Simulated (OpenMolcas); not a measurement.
**C2H4N2O2 (oxamide): a chain of runs**

Wanted: a single-point energy (HF/ANO-RCC-MB), then a single-point energy (CASSCF(8,8)/ANO-RCC-VDZ), then a single-point energy (CASPT2(8,8)/ANO-RCC-VDZ) of C2H4N2O2 (oxamide). 

The calculation is run with OpenMolcas 26.06.

### Step 1. Starting point

C2H4N2O2 has 10 atoms, charge 0, and is taken as a singlet. SMILES: `NC(=O)C(N)=O`. The coordinates come from a GFN2-xTB relaxation.

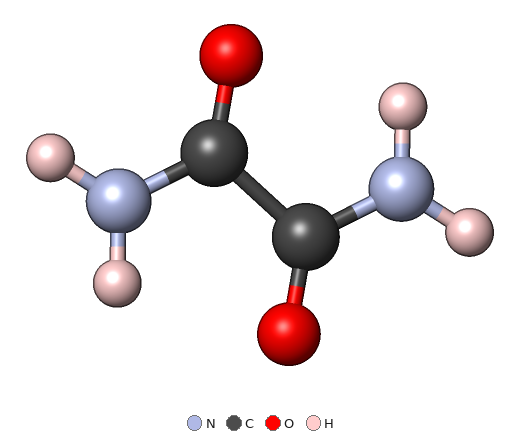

The structure, seen from a chosen angle (nitrogen light blue, carbon dark grey, oxygen red, hydrogen pink).

### Step 2. A single-point energy at HF/ANO-RCC-MB (DKH2) (run 1)

Contents of input.xyz:

```xyz
10

N     -0.146100    -1.754690    -0.203660
C      0.491840    -0.584130    -0.100450
O      1.692690    -0.409530    -0.149970
C     -0.491210     0.584020     0.098000
N      0.146250     1.754140     0.207870
O     -1.692370     0.409430     0.142920
H      0.351620    -2.617950    -0.338500
H     -1.153370    -1.741480    -0.144580
H     -0.352950     2.617210     0.339800
H      1.153580     1.742960     0.148560
```

Contents of step1.inp:

```
* C2H4N2O2 Hartree-Fock

&GATEWAY
 COORD=input.xyz
 BASIS=ANO-RCC-MB
 GROUP=NoSym

&SEWARD

&SCF
 PRORBITALS=0
```

On the command line:

```
$ export MOLCAS_MEM=1860
$ pymolcas step1.inp > step1.log
```

Standard output:

```text
--- Start Module: gateway ---

                                              &GATEWAY

                       available to each process: 1.9 GB of memory, 1 thread

++    Symmetry information:
      ---------------------

                    Character Table for C1

                             E
                    a        1  x, y, xy, Rz, z, xz, Ry, yz, Rx, I
--

++    Basis set information:
      ----------------------

      Basis set label: N.ANO-RCC...2S1P.

      Electronic valence basis set:
      ------------------
      Associated Effective Charge   7.000000 au
      Associated Actual Charge      7.000000 au
      Nuclear Model: Point charge

[... 215 lines left out ...]
      Nuclear repulsion energy =  234.50154410
[... 40 lines left out ...]
++ Convergence information
                                   SCF        iterations: Energy and convergence statistics
[... 16 lines left out ...]
       Convergence after  12 Iterations
[... 3 lines left out ...]
 *                                             SCF/KS-DFT Program, Final results                                             *
 *                                                       Final Results                                                       *
[... 62 lines left out ...]
++    Molecular properties:
      ---------------------

      Charge (e):
                      =   -0.0000
      Dipole Moment (debye):
      Origin of the operator (angstrom)=    0.0002   -0.0001   -0.0009
                   X= -7.7249E-04               Y=  3.3344E-03               Z=  4.4932E-03           Total=  5.6484E-03
      Quadrupole Moment (debye*angstrom):
      Origin of the operator (angstrom)=    0.0002   -0.0001   -0.0009
                  XX= -4.7116E+01              XY=  3.3713E+00              XZ=  9.4491E-01              YY= -2.5441E+01
                  YZ=  1.3032E+00              ZZ= -3.7639E+01
      In traceless form (debye*angstrom)
                  XX= -1.5576E+01              XY=  5.0570E+00              XZ=  1.4174E+00              YY=  1.6937E+01
                  YZ=  1.9549E+00              ZZ= -1.3604E+00
--

--- Stop Module: scf /rc=_RC_ALL_IS_WELL_ ---

.##################.
.# Happy landing! #.
.##################.

    Timing: Wall=3.99 User=3.44 System=0.54
```

Run time: 4.2 s. Hardware: 1 thread of Arm Neoverse V1, shared host; peak memory 0.39 GiB.

### Step 3. A single-point energy at CASSCF(8,8)/ANO-RCC-VDZ (DKH2) (run 2)

input.xyz is that of step 2.

Contents of step2.inp:

```
* C2H4N2O2 CASSCF

&gateway
  coord
  input.xyz
  basis
  ANO-RCC-MB
  group
  NoSym

&seward

&rasscf
  fileorb
  $CurrDir/step1.ScfOrb
  spin
  1
  nactel
  8 0 0
  inactive
  19
  ras2
  8
  orblisting
  Nothing
>>> COPY $Project.RunFile RUNFIL1
>>> COPY $Project.RasOrb INPORB

&gateway
  coord
  input.xyz
  basis
  ANO-RCC-VDZ
  group
  NoSym

&seward
>>> COPY $Project.RunFile RUNFIL2

&expbas

&rasscf
  fileorb
  $Project.ExpOrb
  spin
  1
  nactel
  8 0 0
  inactive
  19
  ras2
  8
  orblisting
  Nothing
  orbappear
  Compact
```

On the command line:

```
$ export MOLCAS_MEM=1860
$ pymolcas step2.inp > step2.log
```

Standard output:

```text
--- Start Module: gateway ---

                                              &GATEWAY

                       available to each process: 1.9 GB of memory, 1 thread

++    Symmetry information:
      ---------------------

                    Character Table for C1

                             E
                    a        1  x, y, xy, Rz, z, xz, Ry, yz, Rx, I
--

++    Basis set information:
      ----------------------

      Basis set label: N.ANO-RCC...2S1P.

      Electronic valence basis set:
      ------------------
      Associated Effective Charge   7.000000 au
      Associated Actual Charge      7.000000 au
      Nuclear Model: Point charge

[... 292 lines left out ...]
      Molecular orbital  27 of symmetry 1 MO space 2  weight is    0.483888
[... 18 lines left out ...]
      conf/sym  11111111     Coeff  Weight
[... 27 lines left out ...]
      Final state energy(ies):
[... 87 lines left out ...]
      Spin density orbitals for root   1 are written to the SPDORB.1 file
[... 360 lines left out ...]
      printout of CI-coefficients larger than  0.05 for root  1
[... 17 lines left out ...]
++    Final optimization conditions:
[... 46 lines left out ...]
      Dipole Moment (debye):
[... 50 lines left out ...]
--

      Average orbitals are written to the RASORB file
      Natural orbitals for root   1 are written to the RASORB.1 file
      Spin density orbitals for root   1 are written to the SPDORB.1 file

--- Stop Module: rasscf /rc=_RC_ALL_IS_WELL_ ---
--- Module rasscf spent 2 seconds ---

.##################.
.# Happy landing! #.
.##################.

    Timing: Wall=12.10 User=10.60 System=1.48
```

Wall time 13 s (1 thread of Arm Neoverse V1, shared host); peak memory 0.41 GiB.

### Step 4. The energy at CASPT2(8,8)/ANO-RCC-VDZ (DKH2, ipea shift 0.25 Eh, pt2 variant SS) (run 3)

input.xyz is that of step 3.

Contents of step3.inp:

```
&GATEWAY
  COORD
  input.xyz
  BASIS
  ANO-RCC-VDZ
  GROUP
  NoSym

&SEWARD

&RASSCF
  FILEORB
  $CurrDir/step2.RasOrb
  SPIN
  1
  NACTEL
  8 0 0
  INACTIVE
  19
  RAS2
  8
  ORBLISTING
  Nothing
  ORBAPPEAR
  Compact

&CASPT2
  IMAGINARY
  0.2
```

On the command line:

```
$ export MOLCAS_MEM=1860
$ pymolcas step3.inp > step3.log
```

Standard output:

```text
--- Start Module: gateway ---

                                              &GATEWAY

                       available to each process: 1.9 GB of memory, 1 thread

++    Symmetry information:
      ---------------------

                    Character Table for C1

                             E
                    a        1  x, y, xy, Rz, z, xz, Ry, yz, Rx, I
--

++    Basis set information:
      ----------------------

      Basis set label: N.ANO-RCC...3S2P.

      Electronic valence basis set:
      ------------------
      Associated Effective Charge   7.000000 au
      Associated Actual Charge      7.000000 au
      Nuclear Model: Point charge

[... 284 lines left out ...]
                                         RASSCF iterations: Energy and convergence statistics
[... 22 lines left out ...]
      printout of CI-coefficients larger than  0.05 for root  1
[... 10 lines left out ...]
      Natural orbitals and occupation numbers for root  1
[... 10 lines left out ...]
      RASSCF energy for state  1                   -336.97053789
[... 13 lines left out ...]
      Von Neumann Entropy (Root   1) =  0.57906
[... 83 lines left out ...]
      Spin density orbitals for root   1 are written to the SPDORB.1 file
[... 95 lines left out ...]
  FINAL CASPT2 RESULT:
[... 7 lines left out ...]
      Reference weight:           0.84979
[... 6 lines left out ...]
++ Denominators, etc.
--------------------------------------------------------------------------------------------------------------
 Report on small energy denominators, large coefficients, and large energy contributions.
CASE  SYMM ACTIVE-MIX  NON-ACTIVE INDICES          DENOMINATOR     RHS VALUE       COEFFICIENT     CONTRIBUTION
VJTIP    1  Mu1.0002  In1.019 In1.017               1.53143245      0.03741248     -0.02781511     -0.00104063
BJAIP    1  Se1.044 In1.017 Se1.049 In1.019         2.86906397      0.08060856     -0.02840885     -0.00229000
--

   (Skipping property calculation,
    use PROP keyword to activate)
--

  Total CASPT2 energies:
::    CASPT2 Root  1     Total energy:   -337.48003791

  A NEW JOBIPH FILE NAMED 'JOBMIX' IS PREPARED.
********************************************************************************
--- Stop Module: caspt2 /rc=_RC_ALL_IS_WELL_ ---
--- Module caspt2 spent 2 seconds ---

.##################.
.# Happy landing! #.
.##################.

    Timing: Wall=7.79 User=7.00 System=0.78
```

Wall time 8.1 s (1 thread of Arm Neoverse V1, shared host); peak memory 0.41 GiB.

### Step 5. Summary of results

| quantity | value |
| --- | --- |
| run 1, HF/ANO-RCC-MB: total energy | -336.47850 Eh |
| run 1, HF/ANO-RCC-MB: dipole moment | 0.01 D |
| run 1, HF/ANO-RCC-MB: HOMO energy | -12.16 eV |
| run 1, HF/ANO-RCC-MB: LUMO energy | 2.58 eV |
| run 1, HF/ANO-RCC-MB: HOMO–LUMO gap | 14.74 eV |
| run 2, CASSCF(8,8)/ANO-RCC-VDZ: total energy | -336.97054 Eh |
| run 2, CASSCF(8,8)/ANO-RCC-VDZ: dipole moment (CASSCF density) | 0.11 D |
| run 3, CASPT2(8,8)/ANO-RCC-VDZ: total energy | -337.48004 Eh |
| run 3, CASPT2(8,8)/ANO-RCC-VDZ: dipole moment (CASSCF density) | 0.11 D |

What this shows: Mulliken charges (run 1, HF/ANO-RCC-MB) run from -0.56 on N1 to +0.40 on C2; they depend strongly on the basis. The shape has a centre of inversion, so the dipole (run 2, CASSCF(8,8)/ANO-RCC-VDZ) should vanish: the solution has broken the symmetry.
